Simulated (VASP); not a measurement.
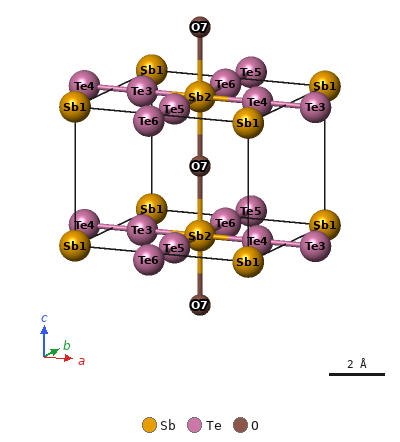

**Figure 1.** The input geometry (ball-and-stick view of the cell of the calculation, seen slightly off an axis; bonded neighbours outside the cell are drawn too; atoms are numbered from 1 in the order of the input).

# Sb2Te4O: geometry relaxation (part 1 of 5)

- system: Sb2Te4O (7 atoms in the cell)
- method: Kohn-Sham DFT of a periodic cell, PBE, VASP PAW PBE potentials, recommended, no spin polarisation (VASP 6.6.1)

The structure was built on a prototype by a generator; it need not be a known phase.

OSZICAR
```
N       E                     dE             d eps       ncg     rms          rms(c)
DAV:   1     0.276294565458E+03    0.27629E+03   -0.14738E+04   288   0.132E+03
DAV:   2     0.179728839671E+02   -0.25832E+03   -0.25486E+03   392   0.223E+02
DAV:   3    -0.122198538939E+02   -0.30193E+02   -0.29669E+02   368   0.830E+01
DAV:   4    -0.132245994600E+02   -0.10047E+01   -0.10037E+01   360   0.162E+01
DAV:   5    -0.132537633860E+02   -0.29164E-01   -0.29160E-01   440   0.263E+00    0.319E+01
RMM:   6    -0.172919759607E+02   -0.40382E+01   -0.70491E+00   291   0.878E+00    0.352E+01
RMM:   7    -0.108692397758E+02    0.64227E+01   -0.11691E+01   294   0.145E+01    0.157E+01
RMM:   8    -0.912811521195E+01    0.17411E+01   -0.14347E+00   290   0.514E+00    0.620E+00
RMM:   9    -0.892916927220E+01    0.19895E+00   -0.72999E-01   300   0.248E+00    0.257E+00
RMM:  10    -0.887879537652E+01    0.50374E-01   -0.15644E-01   302   0.138E+00    0.170E+00
RMM:  11    -0.885555943843E+01    0.23236E-01   -0.11158E-01   300   0.153E+00    0.752E-01
RMM:  12    -0.885205738944E+01    0.35020E-02   -0.14623E-02   292   0.621E-01    0.342E-01
RMM:  13    -0.885207255959E+01   -0.15170E-04   -0.60370E-03   302   0.300E-01    0.195E-01
RMM:  14    -0.885180084805E+01    0.27171E-03   -0.10711E-03   256   0.167E-01    0.390E-02
RMM:  15    -0.885188406876E+01   -0.83221E-04   -0.42991E-04   207   0.101E-01
   1 F= -.88518841E+01 E0= -.88045461E+01  d E =-.885188E+01
       N       E                     dE             d eps       ncg     rms          rms(c)
DAV:   1    -0.908014530983E+02   -0.81950E+02   -0.21888E+03   288   0.201E+02    0.382E+01
RMM:   2    -0.451852650058E+02    0.45616E+02   -0.15098E+02   289   0.660E+01    0.368E+01
RMM:   3    -0.309559128701E+02    0.14229E+02   -0.29762E+01   292   0.286E+01    0.307E+01
RMM:   4    -0.249058027243E+02    0.60501E+01   -0.95779E+00   304   0.141E+01    0.229E+01
RMM:   5    -0.217519518574E+02    0.31539E+01   -0.94042E+00   302   0.130E+01    0.160E+01
RMM:   6    -0.158078564707E+02    0.59441E+01   -0.18422E+01   341   0.156E+01    0.523E+00
RMM:   7    -0.155885307654E+02    0.21933E+00   -0.14630E+00   316   0.458E+00    0.421E+00
RMM:   8    -0.156198384206E+02   -0.31308E-01   -0.10860E+00   328   0.349E+00    0.377E+00
RMM:   9    -0.155165080613E+02    0.10333E+00   -0.45893E-01   344   0.175E+00    0.152E+00
RMM:  10    -0.155579540784E+02   -0.41446E-01   -0.23313E-01   341   0.133E+00    0.214E+00
RMM:  11    -0.155715345673E+02   -0.13580E-01   -0.14722E-01   338   0.109E+00    0.171E+00
RMM:  12    -0.155617167120E+02    0.98179E-02   -0.10853E-01   351   0.104E+00    0.785E-01
RMM:  13    -0.155655031531E+02   -0.37864E-02   -0.16448E-02   356   0.433E-01    0.873E-01
RMM:  14    -0.155588080027E+02    0.66952E-02   -0.59371E-03   314   0.278E-01    0.195E-01
RMM:  15    -0.155618613921E+02   -0.30534E-02   -0.13605E-02   350   0.278E-01    0.423E-01
RMM:  16    -0.155601163091E+02    0.17451E-02   -0.43900E-03   277   0.152E-01    0.928E-02
RMM:  17    -0.155605693289E+02   -0.45302E-03   -0.37133E-03   211   0.741E-02    0.842E-02
RMM:  18    -0.155608221170E+02   -0.25279E-03   -0.30283E-03   197   0.466E-02    0.598E-02
RMM:  19    -0.155611436274E+02   -0.32151E-03   -0.35183E-03   161   0.334E-02    0.131E-02
RMM:  20    -0.155614279368E+02   -0.28431E-03   -0.27356E-03   100   0.259E-02    0.705E-03
RMM:  21    -0.155617270876E+02   -0.29915E-03   -0.28583E-03    89   0.208E-02    0.175E-02
RMM:  22    -0.155619941577E+02   -0.26707E-03   -0.26554E-03    71   0.195E-02    0.287E-03
RMM:  23    -0.155622543129E+02   -0.26016E-03   -0.25344E-03    59   0.176E-02    0.473E-03
RMM:  24    -0.155624967212E+02   -0.24241E-03   -0.23651E-03    48   0.169E-02    0.850E-03
RMM:  25    -0.155627182866E+02   -0.22157E-03   -0.21727E-03    47   0.168E-02    0.113E-02
RMM:  26    -0.155629215662E+02   -0.20328E-03   -0.19937E-03    42   0.164E-02    0.150E-02
RMM:  27    -0.155630994732E+02   -0.17791E-03   -0.17487E-03    40   0.163E-02    0.188E-02
RMM:  28    -0.155632626163E+02   -0.16314E-03   -0.16121E-03    42   0.162E-02    0.222E-02
RMM:  29    -0.155634000319E+02   -0.13742E-03   -0.13568E-03    37   0.160E-02    0.258E-02
RMM:  30    -0.155635301487E+02   -0.13012E-03   -0.12899E-03    35   0.159E-02    0.295E-02
RMM:  31    -0.155636361618E+02   -0.10601E-03   -0.10510E-03    38   0.158E-02    0.330E-02
RMM:  32    -0.155637399131E+02   -0.10375E-03   -0.10305E-03    38   0.156E-02    0.368E-02
RMM:  33    -0.155638212301E+02   -0.81317E-04   -0.80854E-04    35   0.153E-02
   2 F= -.15563821E+02 E0= -.15428156E+02  d E =-.671194E+01
       N       E                     dE             d eps       ncg     rms          rms(c)
DAV:   1    -0.554858490467E+02   -0.39922E+02   -0.70122E+02   320   0.142E+02    0.459E+01
RMM:   2    -0.404783571543E+02    0.15007E+02   -0.22867E+02   333   0.596E+01    0.180E+01
RMM:   3    -0.282595170963E+02    0.12219E+02   -0.31021E+01   304   0.237E+01    0.132E+01
RMM:   4    -0.230544577631E+02    0.52051E+01   -0.14914E+01   304   0.144E+01    0.971E+00
RMM:   5    -0.247299394717E+02   -0.16755E+01   -0.10796E+01   323   0.109E+01    0.256E+01
RMM:   6    -0.244136717612E+02    0.31627E+00   -0.32104E+01   355   0.185E+01    0.111E+01
RMM:   7    -0.252351539731E+02   -0.82148E+00   -0.20233E+00   309   0.508E+00    0.118E+01
RMM:   8    -0.224647830394E+02    0.27704E+01   -0.16526E+00   332   0.518E+00    0.818E+00
RMM:   9    -0.205883038711E+02    0.18765E+01   -0.29525E+00   352   0.539E+00    0.450E+00
RMM:  10    -0.205708017330E+02    0.17502E-01   -0.37295E-02   336   0.134E+00    0.451E+00
RMM:  11    -0.206113308856E+02   -0.40529E-01    0.14708E-01   343   0.701E-01    0.472E+00
RMM:  12    -0.205039057574E+02    0.10743E+00    0.58437E-02   344   0.721E-01    0.448E+00
RMM:  13    -0.208056233981E+02   -0.30172E+00   -0.43777E-02   406   0.100E+00    0.551E+00
RMM:  14    -0.200315725904E+02    0.77405E+00   -0.63002E-01   508   0.286E+00    0.438E+00
RMM:  15    -0.199258520509E+02    0.10572E+00   -0.19356E-01   457   0.151E+00    0.578E+00
RMM:  16    -0.199498435540E+02   -0.23992E-01   -0.13455E-02   353   0.817E-01    0.572E+00
RMM:  17    -0.198549599431E+02    0.94884E-01   -0.98982E-02   470   0.209E+00    0.721E+00
RMM:  18    -0.198193023091E+02    0.35658E-01   -0.55222E-02   335   0.584E-01    0.654E+00
RMM:  19    -0.197607189110E+02    0.58583E-01   -0.21886E-01   424   0.118E+00    0.470E+00
RMM:  20    -0.197946825495E+02   -0.33964E-01   -0.53545E-02   323   0.330E-01    0.507E+00
RMM:  21    -0.197228547786E+02    0.71828E-01   -0.14013E-01   492   0.113E+00    0.301E+00
RMM:  22    -0.196541529338E+02    0.68702E-01    0.14136E-02   464   0.859E-01    0.260E+00
RMM:  23    -0.196515692841E+02    0.25836E-02   -0.52934E-02   405   0.500E-01    0.253E+00
RMM:  24    -0.196305520396E+02    0.21017E-01   -0.26774E-02   380   0.546E-01    0.150E+00
RMM:  25    -0.196547809192E+02   -0.24229E-01   -0.70013E-02   395   0.799E-01    0.153E+00
RMM:  26    -0.196384610126E+02    0.16320E-01    0.13829E-02   320   0.325E-01    0.127E+00
RMM:  27    -0.196289230327E+02    0.95380E-02   -0.26957E-03   326   0.229E-01    0.946E-01
RMM:  28    -0.196236138134E+02    0.53092E-02    0.22867E-03   327   0.244E-01    0.551E-01
RMM:  29    -0.196240485421E+02   -0.43473E-03   -0.21399E-03   276   0.140E-01    0.460E-01
RMM:  30    -0.196229278247E+02    0.11207E-02    0.38295E-03   231   0.964E-02    0.388E-01
RMM:  31    -0.196226882996E+02    0.23953E-03    0.41220E-04   165   0.626E-02    0.368E-01
RMM:  32    -0.196211077398E+02    0.15806E-02    0.31891E-03   234   0.883E-02    0.178E-01
RMM:  33    -0.196209800373E+02    0.12770E-03    0.74509E-06   173   0.610E-02    0.133E-01
RMM:  34    -0.196206044712E+02    0.37557E-03    0.24230E-03   190   0.612E-02    0.521E-02
RMM:  35    -0.196205773565E+02    0.27115E-04    0.44636E-04   128   0.414E-02
   3 F= -.19620577E+02 E0= -.19536088E+02  d E =-.107687E+02
       N       E                     dE             d eps       ncg     rms          rms(c)
DAV:   1    -0.197028682694E+02   -0.82264E-01   -0.76167E-01   368   0.262E+00    0.115E+00
RMM:   2    -0.197818191508E+02   -0.78951E-01   -0.26570E-01   297   0.159E+00    0.264E+00
RMM:   3    -0.196930581932E+02    0.88761E-01   -0.87393E-02   295   0.103E+00    0.402E-01
RMM:   4    -0.196977879226E+02   -0.47297E-02   -0.27390E-02   304   0.557E-01    0.538E-01
RMM:   5    -0.196945205424E+02    0.32674E-02   -0.36610E-03   290   0.278E-01    0.162E-01
RMM:   6    -0.196944462401E+02    0.74302E-04   -0.13749E-03   255   0.151E-01    0.849E-02
RMM:   7    -0.196944526711E+02   -0.64311E-05   -0.18368E-04   163   0.641E-02
   4 F= -.19694453E+02 E0= -.19608664E+02  d E =-.108426E+02
       N       E                     dE             d eps       ncg     rms          rms(c)
DAV:   1    -0.197116707207E+02   -0.17224E-01   -0.29079E-01   320   0.259E+00    0.131E+00
RMM:   2    -0.198400456429E+02   -0.12837E+00   -0.36054E-01   300   0.183E+00    0.337E+00
RMM:   3    -0.196920494046E+02    0.14800E+00   -0.99421E-02   293   0.126E+00    0.613E-01
RMM:   4    -0.196934342179E+02   -0.13848E-02   -0.29088E-02   300   0.585E-01    0.171E-01
RMM:   5    -0.196940250481E+02   -0.59083E-03   -0.61790E-03   318   0.254E-01    0.167E-01
RMM:   6    -0.196936854519E+02    0.33960E-03   -0.98805E-04   271   0.140E-01    0.546E-02
RMM:   7    -0.196937048952E+02   -0.19443E-04   -0.27298E-04   165   0.692E-02
   5 F= -.19693705E+02 E0= -.19607753E+02  d E =-.108418E+02
       N       E                     dE             d eps       ncg     rms          rms(c)
DAV:   1    -0.225518032185E+02   -0.28581E+01   -0.67293E+01   288   0.408E+01    0.581E+00
RMM:   2    -0.214912223751E+02    0.10606E+01   -0.22852E+00   291   0.724E+00    0.602E+00
RMM:   3    -0.211977777936E+02    0.29344E+00   -0.11594E+00   288   0.494E+00    0.308E+00
RMM:   4    -0.208861300821E+02    0.31165E+00   -0.64096E-01   291   0.336E+00    0.215E+00
RMM:   5    -0.207689327034E+02    0.11720E+00   -0.21911E-01   290   0.216E+00    0.121E+00
RMM:   6    -0.207689459517E+02   -0.13248E-04   -0.39099E-02   308   0.926E-01    0.918E-01
RMM:   7    -0.207708170732E+02   -0.18711E-02   -0.16151E-02   297   0.624E-01    0.251E-01
RMM:   8    -0.207711755876E+02   -0.35851E-03   -0.67559E-03   306   0.364E-01    0.160E-01
RMM:   9    -0.207717030128E+02   -0.52743E-03   -0.16947E-03   297   0.228E-01    0.106E-01
RMM:  10    -0.207716962342E+02    0.67786E-05   -0.59739E-04   209   0.111E-01
   6 F= -.20771696E+02 E0= -.20709608E+02  d E =-.107799E+01
       N       E                     dE             d eps       ncg     rms          rms(c)
DAV:   1    -0.249728016835E+02   -0.42011E+01   -0.12484E+02   288   0.573E+01    0.819E+00
RMM:   2    -0.230697069534E+02    0.19031E+01   -0.37001E+00   289   0.103E+01    0.452E+00
RMM:   3    -0.224241998562E+02    0.64551E+00   -0.11922E+00   299   0.488E+00    0.327E+00
RMM:   4    -0.220064597472E+02    0.41774E+00   -0.10984E+00   288   0.491E+00    0.188E+00
RMM:   5    -0.219851146960E+02    0.21345E-01   -0.14709E-01   292   0.203E+00    0.132E+00
RMM:   6    -0.219874799699E+02   -0.23653E-02   -0.26905E-02   303   0.871E-01    0.116E+00
RMM:   7    -0.219904963567E+02   -0.30164E-02   -0.23764E-02   306   0.768E-01    0.307E-01
RMM:   8    -0.219899173695E+02    0.57899E-03   -0.44111E-03   291   0.373E-01    0.988E-02
RMM:   9    -0.219901883436E+02   -0.27097E-03   -0.18315E-03   313   0.223E-01    0.872E-02
RMM:  10    -0.219903955128E+02   -0.20717E-03   -0.54207E-04   222   0.125E-01    0.962E-02
RMM:  11    -0.219903767448E+02    0.18768E-04   -0.25408E-04   172   0.802E-02
   7 F= -.21990377E+02 E0= -.21932374E+02  d E =-.229667E+01
       N       E                     dE             d eps       ncg     rms          rms(c)
DAV:   1    -0.252333013705E+02   -0.32429E+01   -0.66188E+02   288   0.147E+02    0.286E+01
RMM:   2    -0.200845884950E+02    0.51487E+01   -0.24950E+01   289   0.280E+01    0.111E+01
RMM:   3    -0.176210838923E+02    0.24635E+01   -0.53546E+00   294   0.117E+01    0.536E+00
RMM:   4    -0.167905687533E+02    0.83052E+00   -0.20094E+00   290   0.693E+00    0.316E+00
RMM:   5    -0.167035312979E+02    0.87037E-01   -0.53928E-01   290   0.389E+00    0.205E+00
RMM:   6    -0.167137162129E+02   -0.10185E-01   -0.13070E-01   307   0.202E+00    0.426E-01
RMM:   7    -0.167142801120E+02   -0.56390E-03   -0.39495E-02   313   0.110E+00    0.341E-01
RMM:   8    -0.167149415374E+02   -0.66143E-03   -0.74103E-03   337   0.488E-01    0.376E-01
RMM:   9    -0.167151628840E+02   -0.22135E-03   -0.14197E-03   294   0.217E-01    0.475E-01
RMM:  10    -0.167149198105E+02    0.24307E-03   -0.13894E-03   276   0.197E-01    0.163E-01
RMM:  11    -0.167147995874E+02    0.12022E-03   -0.53050E-04   226   0.118E-01    0.146E-01
RMM:  12    -0.167147618422E+02    0.37745E-04   -0.10275E-04   152   0.551E-02
   8 F= -.16714762E+02 E0= -.16702721E+02  d E =0.297894E+01
       N       E                     dE             d eps       ncg     rms          rms(c)
DAV:   1    -0.359127177286E+02   -0.19198E+02   -0.52463E+02   288   0.110E+02    0.253E+01
RMM:   2    -0.291439981331E+02    0.67687E+01   -0.25366E+01   288   0.259E+01    0.148E+01
RMM:   3    -0.248375314344E+02    0.43065E+01   -0.79718E+00   298   0.121E+01    0.112E+01
RMM:   4    -0.229346337536E+02    0.19029E+01   -0.24661E+00   293   0.723E+00    0.846E+00
RMM:   5    -0.228799031835E+02    0.54731E-01   -0.30833E+00   311   0.714E+00    0.749E+00
RMM:   6    -0.222829448522E+02    0.59696E+00   -0.79571E-01   288   0.417E+00    0.340E+00
RMM:   7    -0.221597875634E+02    0.12316E+00   -0.31742E-01   297   0.243E+00    0.209E+00
RMM:   8    -0.221510444975E+02    0.87431E-02   -0.73037E-02   312   0.115E+00    0.123E+00
RMM:   9    -0.221471166700E+02    0.39278E-02   -0.24390E-02   304   0.735E-01    0.309E-01
RMM:  10    -0.221466894989E+02    0.42717E-03   -0.85011E-03   322   0.384E-01    0.150E-01
RMM:  11    -0.221467412155E+02   -0.51717E-04   -0.14248E-03   284   0.188E-01    0.825E-02
RMM:  12    -0.221468101461E+02   -0.68931E-04   -0.40575E-04   189   0.975E-02
   9 F= -.22146810E+02 E0= -.22094658E+02  d E =-.245311E+01
       N       E                     dE             d eps       ncg     rms          rms(c)
DAV:   1    -0.226919070432E+02   -0.54517E+00   -0.20977E+01   304   0.238E+01    0.346E+00
RMM:   2    -0.223921682255E+02    0.29974E+00   -0.74078E-01   289   0.442E+00    0.201E+00
RMM:   3    -0.223101991939E+02    0.81969E-01   -0.20355E-01   297   0.193E+00    0.155E+00
RMM:   4    -0.222238102248E+02    0.86389E-01   -0.16119E-01   289   0.183E+00    0.636E-01
RMM:   5    -0.222219587254E+02    0.18515E-02   -0.25958E-02   298   0.809E-01    0.592E-01
RMM:   6    -0.222222759057E+02   -0.31718E-03   -0.36942E-03   300   0.336E-01    0.561E-01
RMM:   7    -0.222232837364E+02   -0.10078E-02   -0.70982E-03   324   0.385E-01    0.254E-01
RMM:   8    -0.222225200005E+02    0.76374E-03   -0.12635E-03   287   0.180E-01    0.884E-02
RMM:   9    -0.222225239309E+02   -0.39304E-05   -0.29724E-04   173   0.911E-02
  10 F= -.22222524E+02 E0= -.22165773E+02  d E =-.252882E+01
       N       E                     dE             d eps       ncg     rms          rms(c)
DAV:   1    -0.222797203243E+02   -0.57200E-01   -0.18112E+00   304   0.690E+00    0.983E-01
RMM:   2    -0.222582609225E+02    0.21459E-01   -0.70769E-02   292   0.130E+00    0.710E-01
RMM:   3    -0.222486691545E+02    0.95918E-02   -0.13818E-02   301   0.515E-01    0.532E-01
RMM:   4    -0.222412419985E+02    0.74272E-02   -0.17266E-02   295   0.618E-01    0.271E-01
RMM:   5    -0.222395203746E+02    0.17216E-02   -0.47122E-03   288   0.327E-01    0.155E-01
RMM:   6    -0.222395738687E+02   -0.53494E-04   -0.79924E-04   243   0.141E-01
  11 F= -.22239574E+02 E0= -.22188236E+02  d E =-.254587E+01
       N       E                     dE             d eps       ncg     rms          rms(c)
DAV:   1    -0.222451028155E+02   -0.55824E-02   -0.29424E-01   288   0.278E+00    0.411E-01
RMM:   2    -0.222402160201E+02    0.48868E-02   -0.13648E-02   292   0.546E-01    0.297E-01
RMM:   3    -0.222385777313E+02    0.16383E-02   -0.27003E-03   291   0.252E-01    0.190E-01
RMM:   4    -0.222377058441E+02    0.87189E-03   -0.26162E-03   289   0.235E-01    0.148E-01
RMM:   5    -0.222371920076E+02    0.51384E-03   -0.97429E-04   290   0.141E-01    0.746E-02
RMM:   6    -0.222372057345E+02   -0.13727E-04   -0.14170E-04   151   0.626E-02
  12 F= -.22237206E+02 E0= -.22186629E+02  d E =-.254350E+01
       N       E                     dE             d eps       ncg     rms          rms(c)
DAV:   1    -0.224095638312E+02   -0.17237E+00   -0.51530E+00   288   0.118E+01    0.249E+00
RMM:   2    -0.223685934564E+02    0.40970E-01   -0.51661E-01   290   0.321E+00    0.198E+00
RMM:   3    -0.223097056964E+02    0.58888E-01   -0.80531E-02   291   0.133E+00    0.931E-01
RMM:   4    -0.222857824213E+02    0.23923E-01   -0.21792E-02   291   0.751E-01    0.400E-01
RMM:   5    -0.222810910563E+02    0.46914E-02   -0.16128E-02   297   0.545E-01    0.162E-01
RMM:   6    -0.222810824584E+02    0.85978E-05   -0.27176E-03   297   0.255E-01    0.106E-01
RMM:   7    -0.222811977769E+02   -0.11532E-03   -0.62801E-04   237   0.140E-01    0.299E-02
RMM:   8    -0.222812051948E+02   -0.74180E-05   -0.14674E-04   158   0.657E-02
  13 F= -.22281205E+02 E0= -.22218569E+02  d E =-.439995E-01
       N       E                     dE             d eps       ncg     rms          rms(c)
DAV:   1    -0.223203302870E+02   -0.39133E-01   -0.13896E+00   288   0.614E+00    0.120E+00
RMM:   2    -0.223044621419E+02    0.15868E-01   -0.12805E-01   291   0.159E+00    0.662E-01
RMM:   3    -0.223020973155E+02    0.23648E-02   -0.17301E-02   295   0.633E-01    0.485E-01
RMM:   4    -0.222960349489E+02    0.60624E-02   -0.42286E-03   296   0.322E-01    0.178E-01
RMM:   5    -0.222951404066E+02    0.89454E-03   -0.24900E-03   295   0.225E-01    0.680E-02
RMM:   6    -0.222951590488E+02   -0.18642E-04   -0.68948E-04   249   0.121E-01
  14 F= -.22295159E+02 E0= -.22229298E+02  d E =-.579533E-01
       N       E                     dE             d eps       ncg     rms          rms(c)
DAV:   1    -0.224084014528E+02   -0.11326E+00   -0.55131E+00   288   0.122E+01    0.214E+00
RMM:   2    -0.223494920360E+02    0.58909E-01   -0.41171E-01   291   0.298E+00    0.114E+00
RMM:   3    -0.223477120604E+02    0.17800E-02   -0.66100E-02   300   0.115E+00    0.906E-01
RMM:   4    -0.223237597927E+02    0.23952E-01   -0.13468E-02   294   0.575E-01    0.320E-01
RMM:   5    -0.223211760921E+02    0.25837E-02   -0.90481E-03   296   0.439E-01    0.142E-01
RMM:   6    -0.223213015953E+02   -0.12550E-03   -0.23117E-03   313   0.222E-01    0.123E-01
RMM:   7    -0.223214156440E+02   -0.11405E-03   -0.63991E-04   231   0.142E-01    0.538E-02
RMM:   8    -0.223214073649E+02    0.82791E-05   -0.28190E-04   165   0.770E-02
  15 F= -.22321407E+02 E0= -.22255289E+02  d E =-.842016E-01
       N       E                     dE             d eps       ncg     rms          rms(c)
DAV:   1    -0.227219890929E+02   -0.40057E+00   -0.21836E+01   288   0.239E+01    0.361E+00
RMM:   2    -0.224538819895E+02    0.26811E+00   -0.11852E+00   289   0.541E+00    0.207E+00
RMM:   3    -0.224213786291E+02    0.32503E-01   -0.30715E-01   307   0.218E+00    0.135E+00
RMM:   4    -0.223528210042E+02    0.68558E-01   -0.67525E-02   290   0.120E+00    0.588E-01
RMM:   5    -0.223434152252E+02    0.94058E-02   -0.59715E-02   299   0.110E+00    0.394E-01
RMM:   6    -0.223425083226E+02    0.90690E-03   -0.25863E-02   293   0.710E-01    0.319E-01
RMM:   7    -0.223420455590E+02    0.46276E-03   -0.36742E-03   306   0.290E-01    0.224E-01
RMM:   8    -0.223417438085E+02    0.30175E-03   -0.65859E-03   313   0.340E-01    0.101E-01
RMM:   9    -0.223415666288E+02    0.17718E-03   -0.80349E-04   213   0.142E-01    0.332E-02
RMM:  10    -0.223415714270E+02   -0.47983E-05   -0.13532E-04   154   0.607E-02
```

The PBE cell relaxation behind this (7 atoms in its input) needed 3.8 min of wall time on 2 MPI ranks of Intel Xeon Platinum 8375C (Ice Lake). Launch command: `mpirun -np 2 vasp_std > vasp.out`. The host was shared, so the time is rough.
